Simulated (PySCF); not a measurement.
**Run report: SiF$_{2}$, excited-state calculation**

The run: excited-state calculation of SiF$_{2}$ (Silicon difluoride), SMILES F[Si]F. Method and program: TDDFT wB97X-D/def2-SVPD, vertical, gas phase, core orbitals frozen in the response (PySCF 2.14.0).

The geometry comes from this level: PBE0-D3(BJ)/def2-SVP.

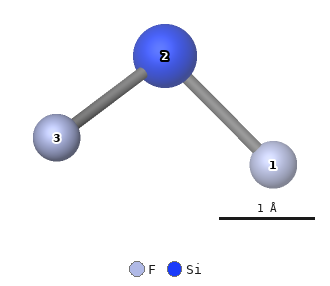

The structure (ball-and-stick view, seen at an oblique angle; atoms are numbered from 1 in the order of the input). Bond lengths as drawn: F–Si 1.63 Å.

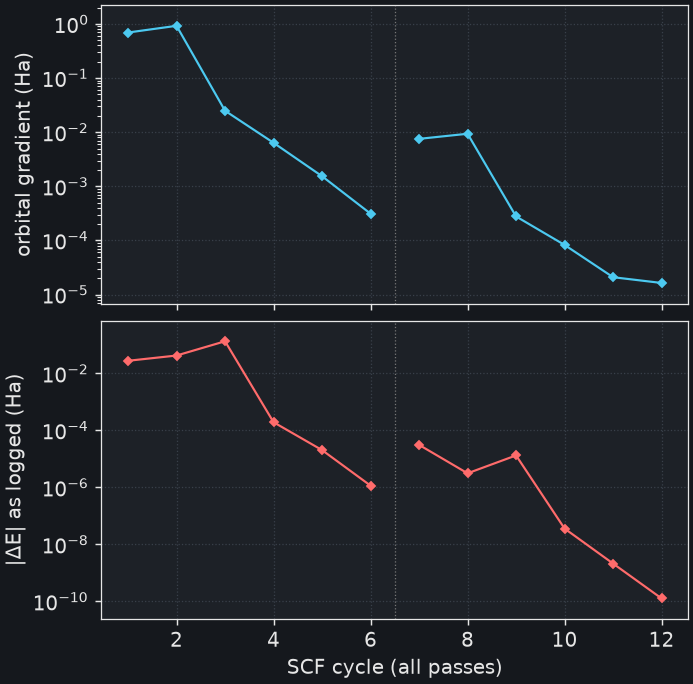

Convergence of the self-consistent field: orbital gradient and size of the energy change against the SCF cycle. The dotted line marks the change from a coarse to the final integration grid. The first 6 cycles use a coarse grid, the final grid takes over at cycle 7, and the field converges after 12 cycles in all.

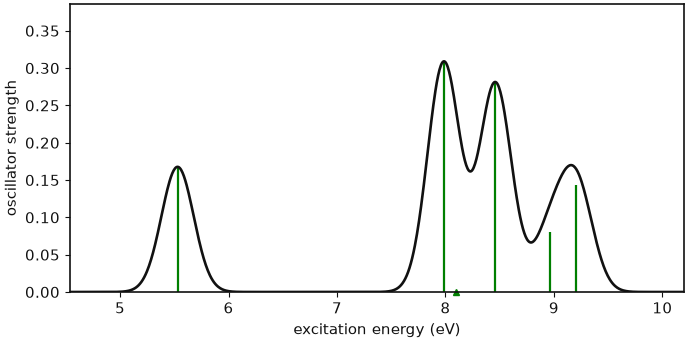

Computed excitations as sticks (degenerate states added up, dark ones marked on the axis), with a Gaussian envelope of 0.35 eV full width at half maximum, scaled to the tallest. Of the 6 states the lowest lies at 5.53 eV (f = 0.169); the strongest line is at 7.98 eV, or 155 nm (f = 0.309).

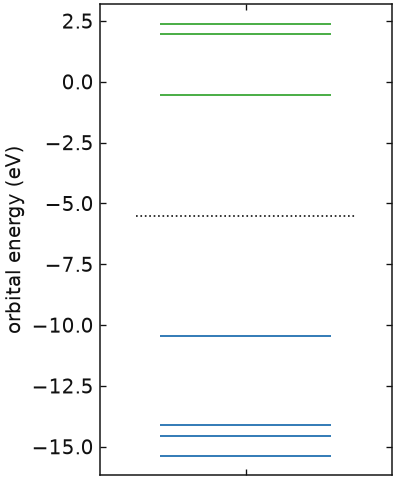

Orbital energies near the frontier; the dotted line parts filled from empty levels, and levels within 0.02 eV of each other stand side by side. Highest filled −10.47 eV, lowest empty −0.56 eV, 9.91 eV apart.

These pictures come from the run below.

### Input file
```
{"job": {"kind": "uv", "xc": "wB97X-D", "basis": "def2-SVPD", "dynamic": true, "nstates": 6, "ntriplets": 0}, "charge": 0, "multiplicity": 1}
F     -1.225769    -0.402934    -0.024720
Si     0.013077     0.650824    -0.071397
F      1.269345    -0.383924    -0.053467
```

The first line tells a small driver script what to run in PySCF; the rest is the geometry in Å.

Run as:
```bash
OMP_NUM_THREADS=1 python <driver script> task.json out
```

### Log
```
coarse grid: 3800 points
cycle   1  E = -488.8139632345  dE =  2.777e-02  |g| = 6.945e-01  |ddm| = 1.846e+00
cycle   2  E = -488.7715080946  dE =  4.246e-02  |g| = 9.240e-01  |ddm| = 1.169e+00
cycle   3  E = -488.9059407581  dE = -1.344e-01  |g| = 2.490e-02  |ddm| = 5.242e-01
cycle   4  E = -488.9061344906  dE = -1.937e-04  |g| = 6.374e-03  |ddm| = 5.817e-02
cycle   5  E = -488.9061548335  dE = -2.034e-05  |g| = 1.538e-03  |ddm| = 2.051e-02
cycle   6  E = -488.9061559823  dE = -1.149e-06  |g| = 3.128e-04  |ddm| = 6.540e-03
final grid: 35136 points
cycle   7  E = -488.9672015076  dE = -3.105e-05  |g| = 7.539e-03  |ddm| = 5.984e-02
cycle   8  E = -488.9671983904  dE =  3.117e-06  |g| = 9.364e-03  |ddm| = 1.343e-02
cycle   9  E = -488.9672116169  dE = -1.323e-05  |g| = 2.778e-04  |ddm| = 4.816e-03
cycle  10  E = -488.9672116528  dE = -3.587e-08  |g| = 8.272e-05  |ddm| = 1.240e-03
cycle  11  E = -488.9672116549  dE = -2.118e-09  |g| = 2.096e-05  |ddm| = 2.197e-04
cycle  12  E = -488.9672116550  dE = -1.264e-10  |g| = 1.640e-05  |ddm| = 7.325e-05
converged SCF energy = -488.9672116550

Static polarisability (au): isotropic 28.389, principal 26.962 28.566 29.639

Singlet excitations
state   eV       nm        f      main configurations
  1   5.5303    224.2   0.16856   H->L 0.98
  2   7.9842    155.3   0.30900   H->L+1 0.92
  3   8.1006    153.1   0.00000   H-1->L 0.99
  4   8.4613    146.5   0.28078   H->L+2 0.60, H->L+3 0.37
  5   8.9668    138.3   0.08035   H->L+3 0.62, H->L+2 0.36
  6   9.2076    134.7   0.14352   H-2->L 0.88
```

### Summary

| quantity | value |
| --- | --- |
| outcome | converged |
| total energy | −488.967212 hartree |
| HOMO | −10.47 eV |
| LUMO | −0.56 eV |
| dipole moment | 1.37 D |
| mean polarisability | 28.39 a.u. |
| lowest excitation | 5.53 eV |
| hardware | 1 CPU thread, shared host |
| wall time | 5.9 s |
| peak memory | 0.32 GiB |

Hardware: one thread of Intel Xeon at 2.5 GHz. The machine was shared with other jobs.
